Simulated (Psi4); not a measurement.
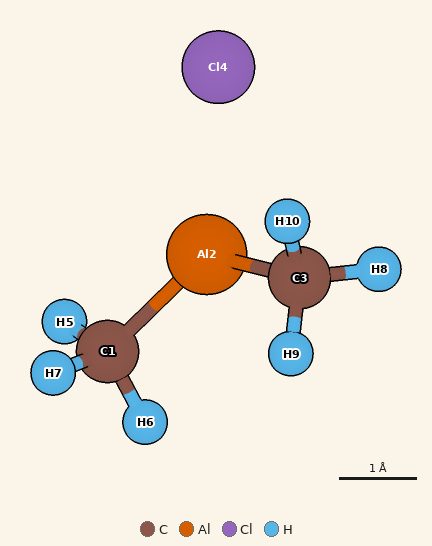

Fig. 1: The structure (ball-and-stick view, seen at a tilt; atoms are numbered from 1 in the order of the input). Sticks mark near contacts. Bond lengths as drawn: Al–C 1.94 Å and C–H 1.09 to 1.10 Å.

**Run report: C₂H₆AlCl, single-point calculation (part 1 of 2)**

The run: single-point calculation of C₂H₆AlCl. Method and program: PBE/def2-SVP, UKS, dispersion D3(BJ) (Psi4 1.11).

### The program's output
```
=> Loading Basis Set <=

    Name: DEF2-SVP
    Role: ORBITAL
    Keyword: BASIS

         ---------------------------------------------------------
                                   SCF
                              UHF Reference
                        1 Threads,   1525 MiB Core
         ---------------------------------------------------------

  ==> Geometry <==

    Molecular point group: c1
    Full point group: C1

    Geometry (in Angstrom), charge = 0, multiplicity = 1:

       Center              X                  Y                   Z               Mass
    ------------   -----------------  -----------------  -----------------  -----------------
         C            0.035379289059     2.367282733549    -0.285015631314    12.000000000000
         AL           0.300779289059     0.562482733549     0.381784368686    26.981538530000
         C            1.295279289059     0.076882733549     1.977684368686    12.000000000000
         CL          -0.817211710941    -1.506581266451    -1.039104631314    34.968852682000
         H           -0.568320710941     2.392882733549    -1.194115631314     1.007825032230
         H           -0.457120710941     2.990482733549     0.468784368686     1.007825032230
         H            0.996879289059     2.844682733549    -0.501815631314     1.007825032230
         H            0.655479289059    -0.462117266451     2.683484368686     1.007825032230
         H            1.711779289059     0.945782733549     2.492984368686     1.007825032230
         H            2.119979289059    -0.598417266451     1.729384368686     1.007825032230

  Running in c1 symmetry.

  Rotational constants: A =      0.16578  B =      0.06895  C =      0.04958 [cm^-1]
  Rotational constants: A =   4969.94503  B =   2066.98993  C =   1486.46212 [MHz]
  Nuclear repulsion =  171.000508530335168

  Charge       = 0
  Multiplicity = 1
  Electrons    = 48
  Nalpha       = 24
  Nbeta        = 24

  ==> Algorithm <==

  SCF Algorithm Type is DF.
  DIIS enabled.
  MOM disabled.
  Fractional occupation disabled.
  Guess Type is SAD.
  Energy threshold   = 1.00e-06
  Density threshold  = 1.00e-06
  Integral threshold = 1.00e-12

  ==> Primary Basis <==

  Basis Set: DEF2-SVP
    Blend: DEF2-SVP
    Number of shells: 46
    Number of basis functions: 94
    Number of Cartesian functions: 98
    Spherical Harmonics?: true
    Max angular momentum: 2

   => Loading Basis Set <=

    Name: (DEF2-SVP AUX)
    Role: JKFIT
    Keyword: DF_BASIS_SCF

  ==> Integral Setup <==

  DFHelper Memory: AOs need 0.036 GiB; user supplied 1.118 GiB.
  SCF_SUBTYPE=INCORE selected. In-core MEM_DF algorithm will be used.
  Using in-core AOs.

  ==> MemDFJK: Density-Fitted J/K Matrices <==

    J tasked:                   Yes
    K tasked:                   Yes
    wK tasked:                   No
    Memory [MiB]:              1144
    Algorithm:                 Core
    Schwarz Cutoff:           1E-12
    Mask sparsity (%):       6.0435
    Fitting Condition:        1E-10

   => Auxiliary Basis Set <=

  Basis Set: (DEF2-SVP AUX)
    Blend: DEF2-UNIVERSAL-JKFIT
    Number of shells: 162
    Number of basis functions: 514
    Number of Cartesian functions: 608
    Spherical Harmonics?: true
    Max angular momentum: 4

  Minimum eigenvalue in the overlap matrix is 1.3584219056E-02.
  Reciprocal condition number of the overlap matrix is 2.5261176853E-03.
    Using symmetric orthogonalization.

  ==> Pre-Iterations <==

  SCF Guess: Superposition of Atomic Densities via on-the-fly atomic UHF (no occupation information).

   -------------------------
    Irrep   Nso     Nmo
   -------------------------
     A         94      94
   -------------------------
    Total      94      94
   -------------------------

  ==> Iterations <==

                           Total Energy        Delta E     RMS |[F,P]|

   @DF-UHF iter SAD:  -779.21206916380049   -7.79212e+02   0.00000e+00
  Mixing beta HOMO/LUMO orbitals (24,25)
   @DF-UHF iter   1:  -780.25243715397130   -1.04037e+00   5.29246e-03 ADIIS/DIIS
   @DF-UHF iter   2:  -780.01630052244673    2.36137e-01   5.31484e-03 ADIIS/DIIS
   @DF-UHF iter   3:  -780.31410950777604   -2.97809e-01   3.71075e-03 ADIIS/DIIS
   @DF-UHF iter   4:  -780.39098873076091   -7.68792e-02   9.17608e-04 ADIIS/DIIS
   @DF-UHF iter   5:  -780.40561139277690   -1.46227e-02   3.04598e-04 ADIIS/DIIS
   @DF-UHF iter   6:  -780.40757579402555   -1.96440e-03   1.02784e-04 ADIIS/DIIS
   @DF-UHF iter   7:  -780.40776315738447   -1.87363e-04   2.54698e-05 DIIS
   @DF-UHF iter   8:  -780.40777412982277   -1.09724e-05   7.53117e-06 DIIS
   @DF-UHF iter   9:  -780.40777526096122   -1.13114e-06   3.47481e-06 DIIS
   @DF-UHF iter  10:  -780.40777553018791   -2.69227e-07   1.44641e-06 DIIS
   @DF-UHF iter  11:  -780.40777556847502   -3.82871e-08   4.71876e-07 DIIS
  Energy and wave function converged.

    Wavefunction stable under totally symmetric rotations.
    Lowest totally symmetric eigenvalue: 0.110465
    Lowest UHF->UHF stability eigenvalues:
       A 0.110465

    Stability analysis over.

  ==> Post-Iterations <==

   @Spin Contamination Metric:   9.536549328E-10
   @S^2 Expected:                0.000000000E+00
   @S^2 Observed:                9.536549328E-10
   @S   Expected:                0.000000000E+00
   @S   Observed:                0.000000000E+00

    Orbital Energies [Eh]
    ---------------------

    Alpha Occupied:

       1A   -104.712034     2A    -58.516879     3A    -11.232924
       4A    -11.232248     5A    -10.469831     6A     -7.944091
       7A     -7.942557     8A     -7.942553     9A     -4.946041
      10A     -3.264907    11A     -3.261512    12A     -3.260685
      13A     -0.972617    14A     -0.946554    15A     -0.935810
      16A     -0.577986    17A     -0.572984    18A     -0.567286
      19A     -0.566153    20A     -0.537774    21A     -0.439442
      22A     -0.400551    23A     -0.385350    24A     -0.382890

    Alpha Virtual:

      25A      0.051599    26A      0.069648    27A      0.132891
      28A      0.167627    29A      0.229647    30A      0.236078
      31A      0.240862    32A      0.247070    33A      0.262805
      34A      0.275073    35A      0.282014    36A      0.474994
      37A      0.498656    38A      0.504424    39A      0.524515
      40A      0.546231    41A      0.575353    42A      0.646079
      43A      0.665063    44A      0.712866    45A      0.741207
      46A      0.763500    47A      0.768959    48A      0.859127
      49A      0.868235    50A      0.875383    51A      0.898264
      52A      0.904177    53A      0.912940    54A      0.916939
      55A      0.966664    56A      1.014252    57A      1.084525
      58A      1.092449    59A      1.123456    60A      1.123829
      61A      1.123947    62A      1.137658    63A      1.145979
      64A      1.234018    65A      1.300737    66A      1.443032
      67A      1.458803    68A      1.469967    69A      1.483804
      70A      1.531658    71A      1.791634    72A      1.792382
      73A      2.011308    74A      2.013007    75A      2.014479
      76A      2.024718    77A      2.078722    78A      2.129795
      79A      2.227607    80A      2.231560    81A      2.249670
      82A      2.271811    83A      2.534416    84A      2.562480
      85A      2.724432    86A      2.727332    87A      2.742711
      88A      2.747402    89A      3.008025    90A      3.014306
      91A      3.257581    92A      3.259324    93A      3.266716
      94A      3.270916

    Beta Occupied:

       1A   -104.712034     2A    -58.516879     3A    -11.232924
       4A    -11.232248     5A    -10.469831     6A     -7.944091
       7A     -7.942557     8A     -7.942553     9A     -4.946041
      10A     -3.264907    11A     -3.261512    12A     -3.260685
      13A     -0.972617    14A     -0.946554    15A     -0.935810
      16A     -0.577986    17A     -0.572983    18A     -0.567286
      19A     -0.566153    20A     -0.537774    21A     -0.439442
      22A     -0.400551    23A     -0.385350    24A     -0.382890

    Beta Virtual:

      25A      0.051599    26A      0.069648    27A      0.132891
      28A      0.167627    29A      0.229647    30A      0.236078
      31A      0.240862    32A      0.247070    33A      0.262805
      34A      0.275073    35A      0.282014    36A      0.474994
      37A      0.498656    38A      0.504424    39A      0.524515
      40A      0.546231    41A      0.575353    42A      0.646079
      43A      0.665063    44A      0.712866    45A      0.741207
      46A      0.763500    47A      0.768959    48A      0.859127
      49A      0.868235    50A      0.875383    51A      0.898265
      52A      0.904177    53A      0.912940    54A      0.916939
      55A      0.966664    56A      1.014252    57A      1.084525
      58A      1.092449    59A      1.123456    60A      1.123829
      61A      1.123947    62A      1.137658    63A      1.145979
      64A      1.234018    65A      1.300737    66A      1.443032
      67A      1.458803    68A      1.469967    69A      1.483804
      70A      1.531658    71A      1.791634    72A      1.792382
      73A      2.011308    74A      2.013007    75A      2.014479
      76A      2.024718    77A      2.078722    78A      2.129795
      79A      2.227607    80A      2.231560    81A      2.249670
      82A      2.271811    83A      2.534416    84A      2.562480
      85A      2.724432    86A      2.727332    87A      2.742711
      88A      2.747402    89A      3.008025    90A      3.014306
      91A      3.257581    92A      3.259324    93A      3.266716
      94A      3.270916

    Final Occupation by Irrep:
              A
    DOCC [    24 ]
    SOCC [     0 ]
    NA   [    24 ]
    NB   [    24 ]

  @DF-UHF Final Energy:  -780.40777556847502

   => Energetics <=

    Nuclear Repulsion Energy =            171.0005085303351677
    One-Electron Energy =               -1418.7931024298650300
    Two-Electron Energy =                 467.3848183310549302
    Total Energy =                       -780.4077755684750173

  UHF NO Occupations:
  HONO-2 :   22  A 2.0000000
  HONO-1 :   23  A 2.0000000
  HONO-0 :   24  A 2.0000000
  LUNO+0 :   25  A 0.0000000
  LUNO+1 :   26  A 0.0000000
  LUNO+2 :   27  A 0.0000000
  LUNO+3 :   28  A 0.0000000

Computation Completed

Properties will be evaluated at   0.000000,   0.000000,   0.000000 [a0]

Properties computed using the SCF density matrix

 Multipole Moments:

 ------------------------------------------------------------------------------------
     Multipole            Electronic (a.u.)      Nuclear  (a.u.)        Total (a.u.)
 ------------------------------------------------------------------------------------

 L = 1.  Multiply by 2.5417464519 to convert [e a0] to [Debye]
 Dipole X            :         -3.7523372            4.6490265            0.8966893
 Dipole Y            :         -6.8042955            8.4634847            1.6591892
 Dipole Z            :         -4.7812031            5.9207703            1.1395671
 Magnitude           :                                                    2.2035366

 ------------------------------------------------------------------------------------

	total time  =          6 seconds =       0.10 minutes

   => Loading Basis Set <=

    Name: DEF2-SVP
    Role: ORBITAL
    Keyword: BASIS

   => PBE-D3(BJ): Empirical Dispersion <=

        s6 =       1.000000
        s8 =       0.787500
        a1 =       0.428900
        a2 =       4.440700

         ---------------------------------------------------------
                                   SCF
                              UKS Reference
                        1 Threads,   1525 MiB Core
         ---------------------------------------------------------

  ==> Geometry <==

    Molecular point group: c1
    Full point group: C1

    Geometry (in Angstrom), charge = 0, multiplicity = 1:
```

A run of the Psi4 calculation behind this (10 atoms in its input) took 26 s (wall time) on one thread of Intel Xeon at 2.5 GHz (Skylake/Cascade Lake). The host was shared, so the time is rough.
